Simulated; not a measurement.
Molecular dynamics of SiNH$_{2}$Cl$_{3}$ (part 1 of 5)

SiNH$_{2}$Cl$_{3}$, computed with RKS PBE0/STO-3G.

It belongs to a series of runs on one base structure; here: dynamics from the start.

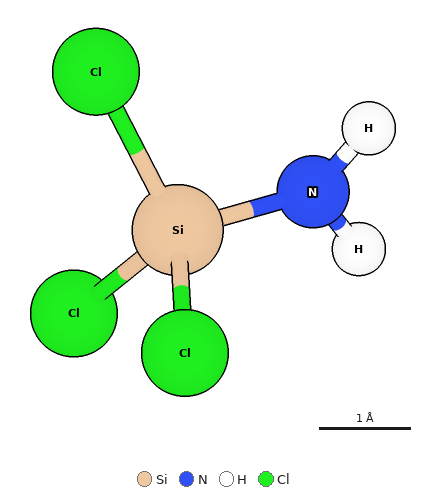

Fig. 1: The starting structure (ball-and-stick view, seen at a tilt).

The input:
```yaml
crystal:
  periodic: [false, false, false]
  atoms:
    - { symbol: Si, position_ang: [0.004167, -0.007581, 0.062885] }
    - { symbol: "N", position_ang: [0.054684, -0.100653, 1.745454] }
    - { symbol: H, position_ang: [-0.769262, -0.379544, 2.296677] }
    - { symbol: H, position_ang: [0.74823, 0.426302, 2.295392] }
    - { symbol: Cl, position_ang: [1.971045, 0.006735, -0.641275] }
    - { symbol: Cl, position_ang: [-0.932967, 1.705753, -0.721018] }
    - { symbol: Cl, position_ang: [-1.073696, -1.651011, -0.646016] }
basis:
  gaussian: { orbitals: STO-3G }
hamiltonian:
  xc: pbe0
md:
  timestep: 0.5
  n_steps: 250
  ensemble: nvt_nose_hoover
  temperature: 100.0
  initial_velocities: maxwell_boltzmann
  seed: 664147
  nose_hoover: { tau: 300.0, chain_length: 3 }
```

Machine: 1 thread of Arm Neoverse N1, 24 GiB of memory available, shared host.

Launched with:
```bash
dft run input.yaml --threads 1 --pin off --max-ram 2048MiB --backend cpu --events-out ev --progress --plain --runs-dir out
```

What the program printed:
```
Engine: dft, aarch64-unknown-linux-gnu
Functional definition: PBE0
  parameter a = 0.25
  parameter kappa = 0.804
  parameter beta = 0.06672455060314922
  exchange = (1 - a)*pbe_x(kappa = kappa, mu = beta*pi^2/3) + a*exact_x
  correlation = pbe_c(beta = beta)
548 factors; integrals over basis functions are off by at most 9.3e-6 eV
mean field evaluation 1: about -46432.1426 eV, gradient 3.4e1 eV
mean field evaluation 2: about -46433.0526 eV, gradient 3.3e1 eV
mean field evaluation 4: about -46436.9861 eV, gradient 1.0e0 eV
mean field evaluation 8: about -46436.9941 eV, gradient 3.7e-3 eV
mean field -46436.99409375 eV, -1706.5280568202 hartree, gradient 1.3e-5 eV, S^2 0.000000; 0 other end points of the search recorded, 0 dependent functions left out
the calculation of the forces begins
reference -46436.99411072 eV, -1706.5280574438 hartree; 37, 37 occupied and 6, 6 virtual orbitals, 548 factors
md step     0: t =     0.00 fs  T =   100.0 K  F+E_penalty+E_count = -46436.99409375 eV  E_kin = 0.064630 eV  conserved = -46436.92946375 eV  (19 SCF iters)
these checks for a lower state are left out or cut short: starts, cluster_reference, orbital_swaps, neighbouring_geometries, increment
548 factors; integrals over basis functions are off by at most 9.2e-6 eV
mean field evaluation 16: about -46436.9930 eV, gradient 2.1e-4 eV
mean field -46436.99296778 eV, -1706.5280154415 hartree, gradient 1.1e-5 eV, S^2 0.000000; 0 other end points of the search recorded, 0 dependent functions left out
the calculation of the forces begins
reference -46436.99298476 eV, -1706.5280160655 hartree; 37, 37 occupied and 6, 6 virtual orbitals, 548 factors
md step     1: t =     0.50 fs  T =    98.3 K  F+E_penalty+E_count = -46436.99296778 eV  E_kin = 0.063534 eV  conserved = -46436.92943397 eV  (18 SCF iters)
[... from here on the SCF iterations and repeated set-up lines of each step are left out, up to the last step ...]
md step     2: t =     1.00 fs  T =    94.1 K  F+E_penalty+E_count = -46436.99014332 eV  E_kin = 0.060787 eV  conserved = -46436.92935635 eV  (19 SCF iters)
md step     3: t =     1.50 fs  T =    89.1 K  F+E_penalty+E_count = -46436.98682787 eV  E_kin = 0.057556 eV  conserved = -46436.92927196 eV  (19 SCF iters)
md step     4: t =     2.00 fs  T =    85.3 K  F+E_penalty+E_count = -46436.98432566 eV  E_kin = 0.055098 eV  conserved = -46436.92922748 eV  (19 SCF iters)
md step     5: t =     2.50 fs  T =    83.7 K  F+E_penalty+E_count = -46436.98332372 eV  E_kin = 0.054077 eV  conserved = -46436.92924658 eV  (19 SCF iters)
md step     6: t =     3.00 fs  T =    83.9 K  F+E_penalty+E_count = -46436.98353136 eV  E_kin = 0.054217 eV  conserved = -46436.92931477 eV  (18 SCF iters)
md step     7: t =     3.50 fs  T =    84.3 K  F+E_penalty+E_count = -46436.98390015 eV  E_kin = 0.054511 eV  conserved = -46436.92938930 eV  (18 SCF iters)
md step     8: t =     4.00 fs  T =    83.3 K  F+E_penalty+E_count = -46436.98327622 eV  E_kin = 0.053851 eV  conserved = -46436.92942631 eV  (18 SCF iters)
md step     9: t =     4.50 fs  T =    79.9 K  F+E_penalty+E_count = -46436.98107609 eV  E_kin = 0.051671 eV  conserved = -46436.92940573 eV  (19 SCF iters)
md step    10: t =     5.00 fs  T =    74.7 K  F+E_penalty+E_count = -46436.97760404 eV  E_kin = 0.048266 eV  conserved = -46436.92933944 eV  (18 SCF iters)
md step    11: t =     5.50 fs  T =    69.0 K  F+E_penalty+E_count = -46436.97387658 eV  E_kin = 0.044616 eV  conserved = -46436.92926194 eV  (19 SCF iters)
md step    12: t =     6.00 fs  T =    64.8 K  F+E_penalty+E_count = -46436.97109088 eV  E_kin = 0.041881 eV  conserved = -46436.92921173 eV  (18 SCF iters)
md step    13: t =     6.50 fs  T =    63.2 K  F+E_penalty+E_count = -46436.97002514 eV  E_kin = 0.040815 eV  conserved = -46436.92921312 eV  (18 SCF iters)
md step    14: t =     7.00 fs  T =    64.0 K  F+E_penalty+E_count = -46436.97065730 eV  E_kin = 0.041395 eV  conserved = -46436.92926563 eV  (19 SCF iters)
md step    15: t =     7.50 fs  T =    66.3 K  F+E_penalty+E_count = -46436.97217099 eV  E_kin = 0.042830 eV  conserved = -46436.92934494 eV  (19 SCF iters)
md step    16: t =     8.00 fs  T =    68.0 K  F+E_penalty+E_count = -46436.97334136 eV  E_kin = 0.043933 eV  conserved = -46436.92941289 eV  (19 SCF iters)
md step    17: t =     8.50 fs  T =    67.6 K  F+E_penalty+E_count = -46436.97313115 eV  E_kin = 0.043702 eV  conserved = -46436.92943438 eV  (19 SCF iters)
md step    18: t =     9.00 fs  T =    64.7 K  F+E_penalty+E_count = -46436.97122342 eV  E_kin = 0.041833 eV  conserved = -46436.92939710 eV  (19 SCF iters)
md step    19: t =     9.50 fs  T =    60.2 K  F+E_penalty+E_count = -46436.96820950 eV  E_kin = 0.038897 eV  conserved = -46436.92931988 eV  (19 SCF iters)
md step    20: t =    10.00 fs  T =    55.8 K  F+E_penalty+E_count = -46436.96529580 eV  E_kin = 0.036060 eV  conserved = -46436.92924443 eV  (20 SCF iters)
md step    21: t =    10.50 fs  T =    53.3 K  F+E_penalty+E_count = -46436.96364658 eV  E_kin = 0.034441 eV  conserved = -46436.92921502 eV  (19 SCF iters)
md step    22: t =    11.00 fs  T =    53.3 K  F+E_penalty+E_count = -46436.96371359 eV  E_kin = 0.034475 eV  conserved = -46436.92924906 eV  (18 SCF iters)
md step    23: t =    11.50 fs  T =    55.2 K  F+E_penalty+E_count = -46436.96497315 eV  E_kin = 0.035659 eV  conserved = -46436.92932563 eV  (18 SCF iters)
md step    24: t =    12.00 fs  T =    57.0 K  F+E_penalty+E_count = -46436.96624568 eV  E_kin = 0.036860 eV  conserved = -46436.92939879 eV  (19 SCF iters)
md step    25: t =    12.50 fs  T =    57.2 K  F+E_penalty+E_count = -46436.96639741 eV  E_kin = 0.036985 eV  conserved = -46436.92942647 eV  (18 SCF iters)
md step    26: t =    13.00 fs  T =    55.1 K  F+E_penalty+E_count = -46436.96498836 eV  E_kin = 0.035609 eV  conserved = -46436.92939454 eV  (18 SCF iters)
md step    27: t =    13.50 fs  T =    51.4 K  F+E_penalty+E_count = -46436.96249757 eV  E_kin = 0.033193 eV  conserved = -46436.92932195 eV  (18 SCF iters)
md step    28: t =    14.00 fs  T =    47.7 K  F+E_penalty+E_count = -46436.96003818 eV  E_kin = 0.030809 eV  conserved = -46436.92924762 eV  (18 SCF iters)
md step    29: t =    14.50 fs  T =    45.8 K  F+E_penalty+E_count = -46436.95875824 eV  E_kin = 0.029569 eV  conserved = -46436.92920908 eV  (18 SCF iters)
md step    30: t =    15.00 fs  T =    46.5 K  F+E_penalty+E_count = -46436.95925636 eV  E_kin = 0.030053 eV  conserved = -46436.92922450 eV  (18 SCF iters)
md step    31: t =    15.50 fs  T =    49.6 K  F+E_penalty+E_count = -46436.96129455 eV  E_kin = 0.032032 eV  conserved = -46436.92928542 eV  (19 SCF iters)
md step    32: t =    16.00 fs  T =    53.5 K  F+E_penalty+E_count = -46436.96392561 eV  E_kin = 0.034588 eV  conserved = -46436.92936229 eV  (19 SCF iters)
md step    33: t =    16.50 fs  T =    56.6 K  F+E_penalty+E_count = -46436.96595675 eV  E_kin = 0.036566 eV  conserved = -46436.92941774 eV  (18 SCF iters)
md step    34: t =    17.00 fs  T =    57.5 K  F+E_penalty+E_count = -46436.96653111 eV  E_kin = 0.037136 eV  conserved = -46436.92942421 eV  (19 SCF iters)
md step    35: t =    17.50 fs  T =    56.0 K  F+E_penalty+E_count = -46436.96555215 eV  E_kin = 0.036205 eV  conserved = -46436.92937859 eV  (18 SCF iters)
md step    36: t =    18.00 fs  T =    53.3 K  F+E_penalty+E_count = -46436.96372764 eV  E_kin = 0.034456 eV  conserved = -46436.92930573 eV  (18 SCF iters)
md step    37: t =    18.50 fs  T =    51.0 K  F+E_penalty+E_count = -46436.96217827 eV  E_kin = 0.032967 eV  conserved = -46436.92924793 eV  (18 SCF iters)
md step    38: t =    19.00 fs  T =    50.4 K  F+E_penalty+E_count = -46436.96178856 eV  E_kin = 0.032587 eV  conserved = -46436.92924050 eV  (19 SCF iters)
md step    39: t =    19.50 fs  T =    51.7 K  F+E_penalty+E_count = -46436.96267027 eV  E_kin = 0.033423 eV  conserved = -46436.92928897 eV  (18 SCF iters)
md step    40: t =    20.00 fs  T =    53.8 K  F+E_penalty+E_count = -46436.96408043 eV  E_kin = 0.034760 eV  conserved = -46436.92936438 eV  (18 SCF iters)
md step    41: t =    20.50 fs  T =    54.9 K  F+E_penalty+E_count = -46436.96486264 eV  E_kin = 0.035488 eV  conserved = -46436.92942131 eV  (16 SCF iters)
md step    42: t =    21.00 fs  T =    53.8 K  F+E_penalty+E_count = -46436.96413809 eV  E_kin = 0.034761 eV  conserved = -46436.92942660 eV  (16 SCF iters)
md step    43: t =    21.50 fs  T =    50.3 K  F+E_penalty+E_count = -46436.96181904 eV  E_kin = 0.032494 eV  conserved = -46436.92937732 eV  (20 SCF iters)
md step    44: t =    22.00 fs  T =    45.5 K  F+E_penalty+E_count = -46436.95865907 eV  E_kin = 0.029414 eV  conserved = -46436.92930032 eV  (17 SCF iters)
md step    45: t =    22.50 fs  T =    41.3 K  F+E_penalty+E_count = -46436.95584651 eV  E_kin = 0.026670 eV  conserved = -46436.92923465 eV  (16 SCF iters)
md step    46: t =    23.00 fs  T =    39.1 K  F+E_penalty+E_count = -46436.95439907 eV  E_kin = 0.025248 eV  conserved = -46436.92921126 eV  (15 SCF iters)
md step    47: t =    23.50 fs  T =    39.5 K  F+E_penalty+E_count = -46436.95468267 eV  E_kin = 0.025507 eV  conserved = -46436.92923848 eV  (15 SCF iters)
md step    48: t =    24.00 fs  T =    41.8 K  F+E_penalty+E_count = -46436.95627766 eV  E_kin = 0.027043 eV  conserved = -46436.92930034 eV  (15 SCF iters)
md step    49: t =    24.50 fs  T =    44.8 K  F+E_penalty+E_count = -46436.95822533 eV  E_kin = 0.028928 eV  conserved = -46436.92936544 eV  (15 SCF iters)
md step    50: t =    25.00 fs  T =    46.7 K  F+E_penalty+E_count = -46436.95951875 eV  E_kin = 0.030189 eV  conserved = -46436.92940135 eV  (15 SCF iters)
md step    51: t =    25.50 fs  T =    46.9 K  F+E_penalty+E_count = -46436.95960860 eV  E_kin = 0.030294 eV  conserved = -46436.92938948 eV  (15 SCF iters)
md step    52: t =    26.00 fs  T =    45.5 K  F+E_penalty+E_count = -46436.95868869 eV  E_kin = 0.029432 eV  conserved = -46436.92933522 eV  (15 SCF iters)
md step    53: t =    26.50 fs  T =    44.0 K  F+E_penalty+E_count = -46436.95760456 eV  E_kin = 0.028418 eV  conserved = -46436.92926808 eV  (15 SCF iters)
md step    54: t =    27.00 fs  T =    43.7 K  F+E_penalty+E_count = -46436.95739161 eV  E_kin = 0.028249 eV  conserved = -46436.92922806 eV  (15 SCF iters)
md step    55: t =    27.50 fs  T =    45.7 K  F+E_penalty+E_count = -46436.95866024 eV  E_kin = 0.029506 eV  conserved = -46436.92924251 eV  (15 SCF iters)
md step    56: t =    28.00 fs  T =    49.5 K  F+E_penalty+E_count = -46436.96118280 eV  E_kin = 0.031968 eV  conserved = -46436.92930728 eV  (15 SCF iters)
md step    57: t =    28.50 fs  T =    53.6 K  F+E_penalty+E_count = -46436.96396229 eV  E_kin = 0.034672 eV  conserved = -46436.92938715 eV  (16 SCF iters)
md step    58: t =    29.00 fs  T =    56.4 K  F+E_penalty+E_count = -46436.96577196 eV  E_kin = 0.036436 eV  conserved = -46436.92943712 eV  (17 SCF iters)
md step    59: t =    29.50 fs  T =    56.5 K  F+E_penalty+E_count = -46436.96584309 eV  E_kin = 0.036520 eV  conserved = -46436.92943001 eV  (17 SCF iters)
md step    60: t =    30.00 fs  T =    54.2 K  F+E_penalty+E_count = -46436.96428282 eV  E_kin = 0.035022 eV  conserved = -46436.92937171 eV  (19 SCF iters)
md step    61: t =    30.50 fs  T =    50.8 K  F+E_penalty+E_count = -46436.96198805 eV  E_kin = 0.032809 eV  conserved = -46436.92929558 eV  (15 SCF iters)
md step    62: t =    31.00 fs  T =    48.0 K  F+E_penalty+E_count = -46436.96013516 eV  E_kin = 0.031014 eV  conserved = -46436.92924201 eV  (16 SCF iters)
md step    63: t =    31.50 fs  T =    47.1 K  F+E_penalty+E_count = -46436.95955648 eV  E_kin = 0.030445 eV  conserved = -46436.92923649 eV  (15 SCF iters)
md step    64: t =    32.00 fs  T =    48.3 K  F+E_penalty+E_count = -46436.96034221 eV  E_kin = 0.031192 eV  conserved = -46436.92927952 eV  (15 SCF iters)
md step    65: t =    32.50 fs  T =    50.5 K  F+E_penalty+E_count = -46436.96184087 eV  E_kin = 0.032630 eV  conserved = -46436.92934514 eV  (15 SCF iters)
md step    66: t =    33.00 fs  T =    52.3 K  F+E_penalty+E_count = -46436.96303530 eV  E_kin = 0.033774 eV  conserved = -46436.92940026 eV  (15 SCF iters)
md step    67: t =    33.50 fs  T =    52.3 K  F+E_penalty+E_count = -46436.96307184 eV  E_kin = 0.033800 eV  conserved = -46436.92941646 eV  (16 SCF iters)
md step    68: t =    34.00 fs  T =    50.2 K  F+E_penalty+E_count = -46436.96170490 eV  E_kin = 0.032471 eV  conserved = -46436.92938417 eV  (15 SCF iters)
md step    69: t =    34.50 fs  T =    46.9 K  F+E_penalty+E_count = -46436.95944296 eV  E_kin = 0.030279 eV  conserved = -46436.92931851 eV  (21 SCF iters)
md step    70: t =    35.00 fs  T =    43.7 K  F+E_penalty+E_count = -46436.95730690 eV  E_kin = 0.028212 eV  conserved = -46436.92925425 eV  (15 SCF iters)
md step    71: t =    35.50 fs  T =    42.1 K  F+E_penalty+E_count = -46436.95628793 eV  E_kin = 0.027224 eV  conserved = -46436.92922869 eV  (16 SCF iters)
md step    72: t =    36.00 fs  T =    42.8 K  F+E_penalty+E_count = -46436.95677498 eV  E_kin = 0.027685 eV  conserved = -46436.92925935 eV  (16 SCF iters)
md step    73: t =    36.50 fs  T =    45.1 K  F+E_penalty+E_count = -46436.95829083 eV  E_kin = 0.029134 eV  conserved = -46436.92933095 eV  (18 SCF iters)
md step    74: t =    37.00 fs  T =    47.2 K  F+E_penalty+E_count = -46436.95972953 eV  E_kin = 0.030506 eV  conserved = -46436.92940296 eV  (18 SCF iters)
md step    75: t =    37.50 fs  T =    47.5 K  F+E_penalty+E_count = -46436.95997689 eV  E_kin = 0.030728 eV  conserved = -46436.92943421 eV  (19 SCF iters)
md step    76: t =    38.00 fs  T =    45.4 K  F+E_penalty+E_count = -46436.95853934 eV  E_kin = 0.029321 eV  conserved = -46436.92940838 eV  (18 SCF iters)
md step    77: t =    38.50 fs  T =    41.2 K  F+E_penalty+E_count = -46436.95579876 eV  E_kin = 0.026652 eV  conserved = -46436.92934236 eV  (18 SCF iters)
md step    78: t =    39.00 fs  T =    36.6 K  F+E_penalty+E_count = -46436.95276014 eV  E_kin = 0.023686 eV  conserved = -46436.92927404 eV  (15 SCF iters)
md step    79: t =    39.50 fs  T =    33.2 K  F+E_penalty+E_count = -46436.95047367 eV  E_kin = 0.021439 eV  conserved = -46436.92923885 eV  (15 SCF iters)
md step    80: t =    40.00 fs  T =    31.6 K  F+E_penalty+E_count = -46436.94948598 eV  E_kin = 0.020443 eV  conserved = -46436.92925136 eV  (15 SCF iters)
md step    81: t =    40.50 fs  T =    31.8 K  F+E_penalty+E_count = -46436.94961252 eV  E_kin = 0.020526 eV  conserved = -46436.92929945 eV  (15 SCF iters)
md step    82: t =    41.00 fs  T =    32.5 K  F+E_penalty+E_count = -46436.95011345 eV  E_kin = 0.020976 eV  conserved = -46436.92935478 eV  (15 SCF iters)
md step    83: t =    41.50 fs  T =    32.4 K  F+E_penalty+E_count = -46436.95013259 eV  E_kin = 0.020967 eV  conserved = -46436.92938749 eV  (15 SCF iters)
md step    84: t =    42.00 fs  T =    31.0 K  F+E_penalty+E_count = -46436.94916500 eV  E_kin = 0.020011 eV  conserved = -46436.92937968 eV  (15 SCF iters)
md step    85: t =    42.50 fs  T =    28.2 K  F+E_penalty+E_count = -46436.94733772 eV  E_kin = 0.018235 eV  conserved = -46436.92933316 eV  (15 SCF iters)
md step    86: t =    43.00 fs  T =    25.3 K  F+E_penalty+E_count = -46436.94537904 eV  E_kin = 0.016343 eV  conserved = -46436.92926969 eV  (15 SCF iters)
md step    87: t =    43.50 fs  T =    23.7 K  F+E_penalty+E_count = -46436.94427518 eV  E_kin = 0.015290 eV  conserved = -46436.92922240 eV  (15 SCF iters)
md step    88: t =    44.00 fs  T =    24.4 K  F+E_penalty+E_count = -46436.94475524 eV  E_kin = 0.015777 eV  conserved = -46436.92921922 eV  (15 SCF iters)
md step    89: t =    44.50 fs  T =    27.6 K  F+E_penalty+E_count = -46436.94686400 eV  E_kin = 0.017843 eV  conserved = -46436.92926561 eV  (15 SCF iters)
md step    90: t =    45.00 fs  T =    32.2 K  F+E_penalty+E_count = -46436.94988402 eV  E_kin = 0.020795 eV  conserved = -46436.92933841 eV  (15 SCF iters)
md step    91: t =    45.50 fs  T =    36.4 K  F+E_penalty+E_count = -46436.95269411 eV  E_kin = 0.023551 eV  conserved = -46436.92939782 eV  (16 SCF iters)
md step    92: t =    46.00 fs  T =    39.0 K  F+E_penalty+E_count = -46436.95437779 eV  E_kin = 0.025227 eV  conserved = -46436.92941158 eV  (16 SCF iters)
md step    93: t =    46.50 fs  T =    39.6 K  F+E_penalty+E_count = -46436.95471581 eV  E_kin = 0.025608 eV  conserved = -46436.92937506 eV  (16 SCF iters)
md step    94: t =    47.00 fs  T =    39.0 K  F+E_penalty+E_count = -46436.95425837 eV  E_kin = 0.025218 eV  conserved = -46436.92931355 eV  (16 SCF iters)
md step    95: t =    47.50 fs  T =    38.6 K  F+E_penalty+E_count = -46436.95394201 eV  E_kin = 0.024956 eV  conserved = -46436.92926548 eV  (17 SCF iters)
md step    96: t =    48.00 fs  T =    39.5 K  F+E_penalty+E_count = -46436.95450337 eV  E_kin = 0.025531 eV  conserved = -46436.92925865 eV  (20 SCF iters)
md step    97: t =    48.50 fs  T =    41.9 K  F+E_penalty+E_count = -46436.95605005 eV  E_kin = 0.027048 eV  conserved = -46436.92929534 eV  (18 SCF iters)
md step    98: t =    49.00 fs  T =    44.8 K  F+E_penalty+E_count = -46436.95802000 eV  E_kin = 0.028967 eV  conserved = -46436.92935386 eV  (17 SCF iters)
md step    99: t =    49.50 fs  T =    47.1 K  F+E_penalty+E_count = -46436.95951136 eV  E_kin = 0.030417 eV  conserved = -46436.92940260 eV  (18 SCF iters)
md step   100: t =    50.00 fs  T =    47.5 K  F+E_penalty+E_count = -46436.95977181 eV  E_kin = 0.030672 eV  conserved = -46436.92941632 eV  (18 SCF iters)
md step   101: t =    50.50 fs  T =    45.7 K  F+E_penalty+E_count = -46436.95859399 eV  E_kin = 0.029532 eV  conserved = -46436.92938705 eV  (18 SCF iters)
md step   102: t =    51.00 fs  T =    42.5 K  F+E_penalty+E_count = -46436.95644055 eV  E_kin = 0.027446 eV  conserved = -46436.92932732 eV  (18 SCF iters)
md step   103: t =    51.50 fs  T =    39.2 K  F+E_penalty+E_count = -46436.95424537 eV  E_kin = 0.025320 eV  conserved = -46436.92926558 eV  (17 SCF iters)
md step   104: t =    52.00 fs  T =    37.3 K  F+E_penalty+E_count = -46436.95296678 eV  E_kin = 0.024080 eV  conserved = -46436.92923399 eV  (18 SCF iters)
md step   105: t =    52.50 fs  T =    37.4 K  F+E_penalty+E_count = -46436.95309011 eV  E_kin = 0.024193 eV  conserved = -46436.92925144 eV  (17 SCF iters)
md step   106: t =    53.00 fs  T =    39.3 K  F+E_penalty+E_count = -46436.95434201 eV  E_kin = 0.025393 eV  conserved = -46436.92931059 eV  (18 SCF iters)
md step   107: t =    53.50 fs  T =    41.5 K  F+E_penalty+E_count = -46436.95581152 eV  E_kin = 0.026802 eV  conserved = -46436.92937874 eV  (15 SCF iters)
md step   108: t =    54.00 fs  T =    42.4 K  F+E_penalty+E_count = -46436.95645493 eV  E_kin = 0.027416 eV  conserved = -46436.92941574 eV  (15 SCF iters)
md step   109: t =    54.50 fs  T =    41.3 K  F+E_penalty+E_count = -46436.95570898 eV  E_kin = 0.026695 eV  conserved = -46436.92939893 eV  (15 SCF iters)
md step   110: t =    55.00 fs  T =    38.5 K  F+E_penalty+E_count = -46436.95383456 eV  E_kin = 0.024889 eV  conserved = -46436.92933829 eV  (15 SCF iters)
md step   111: t =    55.50 fs  T =    35.4 K  F+E_penalty+E_count = -46436.95176291 eV  E_kin = 0.022893 eV  conserved = -46436.92927064 eV  (15 SCF iters)
md step   112: t =    56.00 fs  T =    33.6 K  F+E_penalty+E_count = -46436.95053362 eV  E_kin = 0.021705 eV  conserved = -46436.92923619 eV  (15 SCF iters)
md step   113: t =    56.50 fs  T =    33.8 K  F+E_penalty+E_count = -46436.95067906 eV  E_kin = 0.021839 eV  conserved = -46436.92925374 eV  (15 SCF iters)
md step   114: t =    57.00 fs  T =    35.7 K  F+E_penalty+E_count = -46436.95193164 eV  E_kin = 0.023042 eV  conserved = -46436.92931123 eV  (16 SCF iters)
md step   115: t =    57.50 fs  T =    37.8 K  F+E_penalty+E_count = -46436.95340211 eV  E_kin = 0.024455 eV  conserved = -46436.92937580 eV  (17 SCF iters)
md step   116: t =    58.00 fs  T =    38.8 K  F+E_penalty+E_count = -46436.95408336 eV  E_kin = 0.025107 eV  conserved = -46436.92941357 eV  (16 SCF iters)
md step   117: t =    58.50 fs  T =    37.8 K  F+E_penalty+E_count = -46436.95337883 eV  E_kin = 0.024418 eV  conserved = -46436.92940617 eV  (16 SCF iters)
md step   118: t =    59.00 fs  T =    34.8 K  F+E_penalty+E_count = -46436.95139588 eV  E_kin = 0.022491 eV  conserved = -46436.92935771 eV  (16 SCF iters)
md step   119: t =    59.50 fs  T =    31.0 K  F+E_penalty+E_count = -46436.94889088 eV  E_kin = 0.020061 eV  conserved = -46436.92929007 eV  (16 SCF iters)
md step   120: t =    60.00 fs  T =    28.1 K  F+E_penalty+E_count = -46436.94691506 eV  E_kin = 0.018146 eV  conserved = -46436.92923583 eV  (15 SCF iters)
md step   121: t =    60.50 fs  T =    27.2 K  F+E_penalty+E_count = -46436.94630965 eV  E_kin = 0.017560 eV  conserved = -46436.92922221 eV  (20 SCF iters)
```

Time and hardware: the PBE0/STO-3G dynamics run behind this (7 atoms in its input) took 13 min of wall time on one thread of Arm Neoverse N1. The machine was shared, so the time is rough. The program was a development build.
